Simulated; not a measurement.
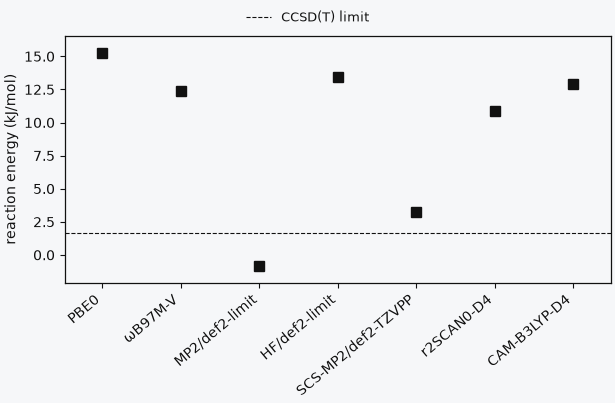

Electronic reaction energy of SnHF₃ ([F][SnH]([F])[F]) + SiH₄O (O[SiH3]) → SnSiH₄OF₂ ([F][SnH]([F])[O][SiH3]) + HF (F) (SMILES in brackets) at several levels (functionals in def2-TZVPP unless a basis is named), isolated molecules at PBE0-D4 triple-zeta geometries, minima by their frequencies, no zero-point or thermal terms. The line is frozen-core CCSD(T) at the basis limit (MP2 extrapolated from triple and quadruple zeta, plus CCSD(T) less MP2 in a smaller set). No dispersion term is added to PBE0. The distance of SCS-MP2/def2-TZVPP to the limit includes basis error. Core potentials past Kr.

**What range do the values span, the line included?**

From −0.8 kJ/mol (MP2/def2-limit) to 15.3 kJ/mol (PBE0).

**Which level comes closest to the line (CCSD(T) limit), and which misses most?**

Closest SCS-MP2/def2-TZVPP (3.2 kJ/mol), against 1.7 kJ/mol; farthest PBE0 (15.3 kJ/mol).

Known limits of this run: outer-core shells are correlated without core-valence functions, which makes the correlated values less sure; spin-orbit coupling is left out, and with Sn it can shift these values; one conformer of each flexible molecule.
